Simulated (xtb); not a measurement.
# Ge2PH7S (SMILES [PH2][GeH2][S][GeH3]): GFN2-xTB

What is the electronic atomisation energy of Ge2PH7S at GFN2-xTB? 

The results are computed with xtb 6.7.1.

5 further runs of the same task are left out: 5 set aside as unsound or not needed.

## (1) The molecule

The species is Ge2PH7S (11 atoms), meant as a singlet with charge 0. As SMILES, `[PH2][GeH2][S][GeH3]`. Geometry: a GFN2-xTB relaxation, a rough one for these elements and not checked as a minimum. This is one conformer, not always the lowest.

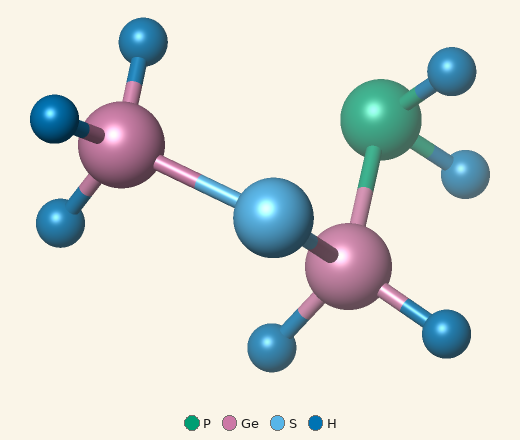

Viewed from a chosen angle; phosphorus teal, germanium pink, sulfur blue, hydrogen blue.

## (2) Energy and forces at GFN2-xTB

struc.xyz reads:

```xyz
11

P     -1.49645000     1.52253000     0.60136000
Ge     0.26711000     1.03333000    -0.81101000
S      1.75488000    -0.36087000     0.09883000
Ge     0.44897000    -2.09650000     0.42747000
H     -1.71624000     2.74479000    -0.02004000
H     -0.65091000     2.08691000     1.54945000
H      1.13681000     2.19270000    -1.27298000
H     -0.24875000     0.39303000    -2.09408000
H     -0.60051000    -1.81031000     1.46564000
H      1.34689000    -3.19778000     0.89805000
H     -0.24180000    -2.50783000    -0.84270000
```

Run with:

```sh
$ xtb struc.xyz --gfn 2 --grad --chrg 0 > out.txt 2> xtb.err
```

What it wrote:

```text
* xtb version 6.7.1
[...]
          :  # basis functions                  47          :
[...]
          :  # electrons                        26          :
[...]
          :  Hamiltonian                  GFN2-xTB          :
[...]
          :  net charge                          0          :
          :  unpaired electrons                  0          :
[...]
   *** convergence criteria satisfied after 13 iterations ***
[...]
         ::                     SUMMARY                     ::
         :::::::::::::::::::::::::::::::::::::::::::::::::::::
         :: total energy             -13.234735519229 Eh    ::
         :: gradient norm              0.000576766846 Eh/a0 ::
         :: HOMO-LUMO gap              4.024905649639 eV    ::
         ::.................................................::
         :: SCC energy               -13.296304510496 Eh    ::
         :: -> isotropic ES           -0.001194813042 Eh    ::
         :: -> anisotropic ES         -0.000725350408 Eh    ::
         :: -> anisotropic XC          0.005811060180 Eh    ::
         :: -> dispersion             -0.009387324205 Eh    ::
         :: repulsion energy           0.061568991267 Eh    ::
         :: add. restraining           0.000000000000 Eh    ::
         :: total charge               0.000000000000 e     ::
         :::::::::::::::::::::::::::::::::::::::::::::::::::::
[...]
        13        2.0000           -0.3787772             -10.3071 (HOMO)
        14                         -0.2308647              -6.2821 (LUMO)
[...]
          | TOTAL ENERGY              -13.234735519229 Eh   |
          | GRADIENT NORM               0.000576766846 Eh/α |
          | HOMO-LUMO GAP               4.024905649639 eV   |
           -------------------------------------------------
[...]
```

Standard error:

```text
normal termination of xtb
```

Wall time 0.08 s (1 thread of Intel Xeon Platinum 8175M at 2.50GHz (Skylake/Cascade Lake), shared host).

## (3) The Ge atom: a single-point energy at GFN2-xTB

.CHRG reads:

```
0
```

.UHF reads:

```
2
```

struc.tmol reads:

```
$coord
      0.000000000000      0.000000000000      0.000000000000  ge
$end
```

Run the same way, it converges to -1.80809 Eh (log not shown).

## (4) The H atom: the energy at GFN2-xTB

mol.xyz reads:

```xyz
1

H      0.00000000     0.00000000     0.00000000
```

Run the same way, it converges to -0.39348 Eh (log not shown).

## (5) The P atom: a single-point energy at GFN2-xTB

.CHRG is that of step 3.

.UHF reads:

```
3
```

coord reads:

```
$coord angs
     0.0000000     0.0000000     0.0000000  P
$end
```

Run the same way, it converges to -2.37418 Eh (log not shown).

## (6) The S atom: a single-point energy at GFN2-xTB

xcontrol reads:

```
$chrg 0
$spin 2
$end
```

geom.xyz reads:

```xyz
1

S      0.00000     0.00000     0.00000
```

Run with:

```sh
$ xtb geom.xyz --scc --gfn 2 --json --input xcontrol -P 1 | tee geom.out
```

What it wrote:

```text
* xtb version 6.7.1
[...]
          :  # basis functions                  10          :
[...]
          :  # electrons                         6          :
[...]
          :  Hamiltonian                  GFN2-xTB          :
[...]
          :  net charge                          0          :
          :  unpaired electrons                  2          :
[...]
   *** convergence criteria satisfied after 3 iterations ***
[...]
         ::                     SUMMARY                     ::
         :::::::::::::::::::::::::::::::::::::::::::::::::::::
         :: total energy              -3.146456870402 Eh    ::
         :: gradient norm              0.000000000000 Eh/a0 ::
         :: HOMO-LUMO gap             10.957412000000 eV    ::
         ::.................................................::
         :: SCC energy                -3.146456870402 Eh    ::
         :: -> isotropic ES            0.000000000000 Eh    ::
         :: -> anisotropic ES          0.000000000000 Eh    ::
         :: -> anisotropic XC          0.000000000000 Eh    ::
         :: -> dispersion              0.000000000000 Eh    ::
         :: repulsion energy           0.000000000000 Eh    ::
         :: add. restraining           0.000000000000 Eh    ::
         :: total charge               0.000000000000 e     ::
         :::::::::::::::::::::::::::::::::::::::::::::::::::::
[...]
         4        1.3333           -0.4181226             -11.3777 (HOMO)
         5                         -0.0154451              -0.4203 (LUMO)
[...]
          | TOTAL ENERGY               -3.146456870402 Eh   |
          | GRADIENT NORM               0.000000000000 Eh/α |
          | HOMO-LUMO GAP              10.957412000000 eV   |
           -------------------------------------------------
[...]
```

Standard error:

```text
normal termination of xtb
```

Run time: 0.051 s. Hardware: 1 thread of Intel Xeon Platinum 8175M at 2.50GHz (Skylake/Cascade Lake), shared host.

## (7) Outcome

At GFN2-xTB:

| quantity | value |
| --- | --- |
| molecule: total energy | -13.23474 Eh |
| molecule: dipole moment | 2.33 D |
| molecule: HOMO energy | -10.31 eV |
| molecule: LUMO energy | -6.28 eV |
| molecule: HOMO–LUMO gap | 4.03 eV |
| molecule: dispersion energy | -24.65 kJ/mol |
| molecule: largest force on an atom | 0.018 eV/Å |
| molecule: mean polarisability (D4 model) | 109.5 bohr³ |
| Ge atom: total energy | -1.80809 Eh |
| Ge atom: dipole moment | 0.00 D |
| Ge atom: HOMO energy (partly filled) | -6.11 eV |
| Ge atom: LUMO energy | -6.11 eV |
| Ge atom: mean polarisability (D4 model) | 41.6 bohr³ |
| H atom: total energy | -0.39348 Eh |
| H atom: dipole moment | 0.00 D |
| H atom: HOMO energy (partly filled) | -10.71 eV |
| H atom: mean polarisability (D4 model) | 5.0 bohr³ |
| P atom: total energy | -2.37418 Eh |
| P atom: dipole moment | 0.00 D |
| P atom: HOMO energy (partly filled) | -9.77 eV |
| P atom: LUMO energy | -0.13 eV |
| P atom: mean polarisability (D4 model) | 25.9 bohr³ |
| S atom: total energy | -3.14646 Eh |
| S atom: dipole moment | 0.00 D |
| S atom: HOMO energy (partly filled) | -11.38 eV |
| S atom: LUMO energy | -0.42 eV |
| electronic atomisation energy | 36.560 eV |

The method runs without spin polarisation, so open shells lack the exchange term that lowers high spin: such energies come out too high. Taking the molecule apart into free atoms costs 36.56 eV (3527 kJ/mol), before zero-point energy and without spin-orbit coupling. Tight-binding and semi-empirical models aren't fitted to free atoms, so this value can be far from the true one.
